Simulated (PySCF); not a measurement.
# AsH2(OEt) (C2H7AsO): electronic structure

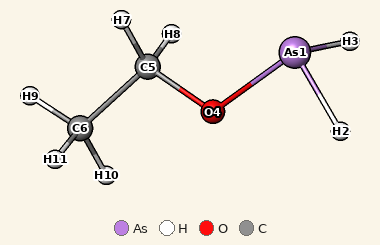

The molecule, with its atoms numbered as below. No frequency check shows the geometry to be a minimum.

Geometry (Å), atoms numbered from 1:

```
As1     -1.2061    0.0476   -0.0655
H2      -1.6731   -1.3494    0.1779
H3      -1.4436    0.3680    1.3988
O4       0.5157   -0.4803    0.0961
C5       1.5188    0.5120    0.0228
C6       2.8717   -0.1788   -0.0354
H7       1.3821    1.1427   -0.8686
H8       1.4718    1.1654    0.9069
H9       3.6671    0.5611   -0.0580
H10      2.9976   -0.8152    0.8369
H11      2.9319   -0.7993   -0.9258
```

## 1. Bonding charge

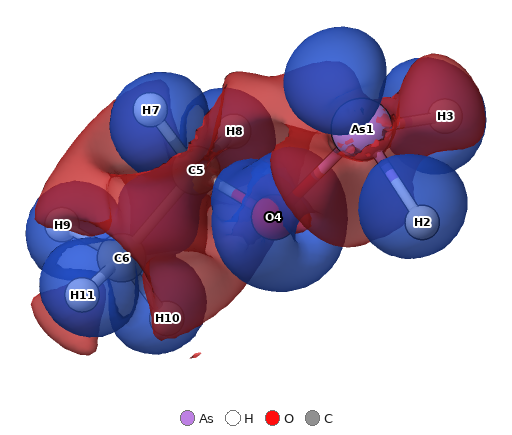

Deformation density (molecule less spherical, spin-averaged free atoms at the same positions), surfaces at ±0.04 e/Å³; blue: gain, red: loss.

Level of theory: B3LYP/aug-cc-pVDZ (PySCF), at a geometry from GFN2-xTB.

How much density has each bond gained at its critical point, relative to the free atoms?

Answer. The five largest and four smallest: C5–H8: +0.71 e/Å³ at the bond critical point (bond length 1.10 Å). C5–H7: +0.71 e/Å³ at the bond critical point (bond length 1.10 Å). C6–H11: +0.68 e/Å³ at the bond critical point (bond length 1.09 Å). C6–H10: +0.68 e/Å³ at the bond critical point (bond length 1.09 Å). C6–H9: +0.66 e/Å³ at the bond critical point (bond length 1.09 Å). As1–H2: +0.26 e/Å³ at the bond critical point (bond length 1.49 Å). As1–H3: +0.24 e/Å³ at the bond critical point (bond length 1.52 Å). O4–C5: +0.06 e/Å³ at the bond critical point (bond length 1.41 Å); up to 0.6 Å beside the axis the gain reaches +0.29 e/Å³. As1–O4: −0.01 e/Å³ at the bond critical point (bond length 1.81 Å); up to 0.6 Å beside the axis the gain reaches +0.19 e/Å³. In all, 2.5 electrons gather in the regions of gain relative to the promolecule. A small or negative value marks a very polar bond, one between electron-rich atoms, whose free-atom densities already overlap strongly, a long bond to a heavier atom, or a closed-shell contact such as a hydrogen bond.

Where do the Hirshfeld charges lie?

Answer. The highest Hirshfeld charge is on As1 (+0.25 e), the lowest on O4 (−0.22 e).

## 2. Bond critical points

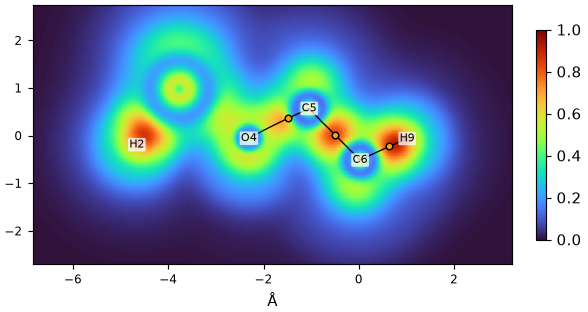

Localised orbital locator (LOL) in the plane of H2, O4, C5, C6 and H9, with bond paths and bond critical points (dots).

Rank the bonds in the plane by LOL at their critical points.

Answer. C6–H9: about 0.88; C5–C6: about 0.83; O4–C5: about 0.56. Values above 0.5 mark slow, localised electrons, as in shared pairs; low values at a critical point mark a polar or closed-shell contact whose critical point lies between the shells.

Where along O4–C5 does the critical point lie?

Answer. 0.92 Å from O4 and 0.49 Å from C5.

## 3. Local ionisation energy

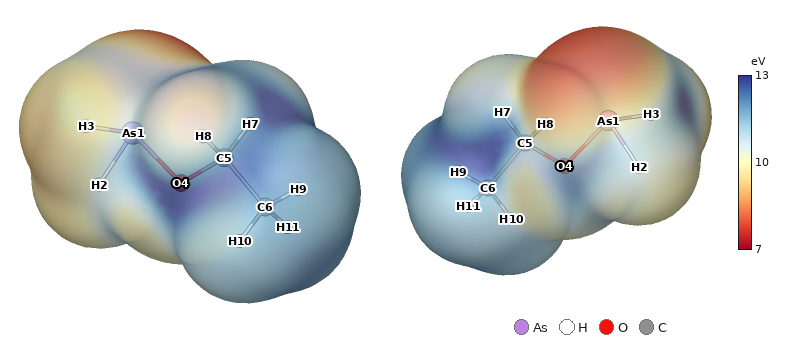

Average local ionisation energy on the surface of electron density 0.001 a.u. (back view left, front view right).

Where are the most loosely bound electrons on this surface?

Answer. The lowest value is 7.8 eV, 2.4 Å from As1. Further minima include 9.2 eV, 1.5 Å from H3; 9.5 eV, 1.9 Å from O4; 10.2 eV, 1.4 Å from H8. For comparison, the highest occupied orbital lies at −6.9 eV.

## 4. In an electric field

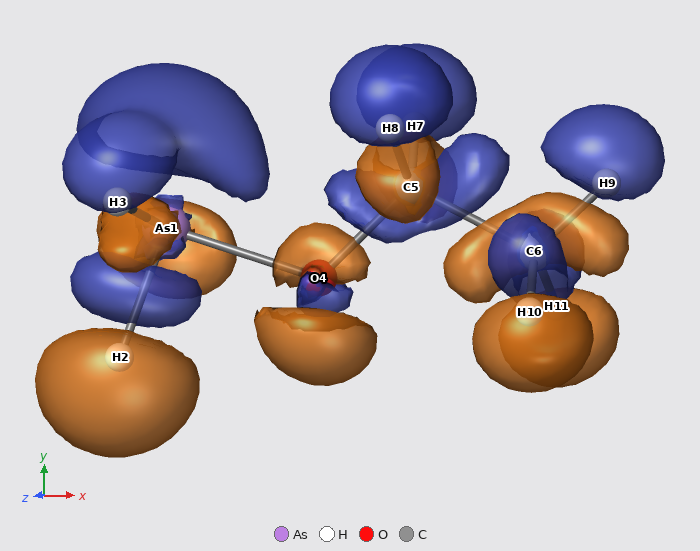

Change of the electron density in a uniform field of 0.21 V/Å, surfaces at ±0.0015 e/Å³ (orange: gain, blue: loss).

Level of theory: B3LYP/def2-SVPD (PySCF), at a geometry from GFN2-xTB.

Along which Cartesian direction does the field point?

Answer. Along +y: electrons gather on the −y side, against the field.

What dipole is induced, and what polarisability does it imply?

Answer. The induced dipole is 0.58 D (along the field); α along this axis, from the fields in both directions, is 57 bohr³ (8.5 Å³).

Which atoms gain and lose the most charge?

Answer. Electrons gather most on H2 (Hirshfeld charge changes by −0.012 e) and leave As1 most (+0.009 e); 0.057 electrons are displaced in all.

Of two timed runs behind this (inputs of 11 atoms), the shorter needed 31 s of wall time and the longer 63 s, on one thread of Arm Neoverse V1. The hosts were shared with other jobs.
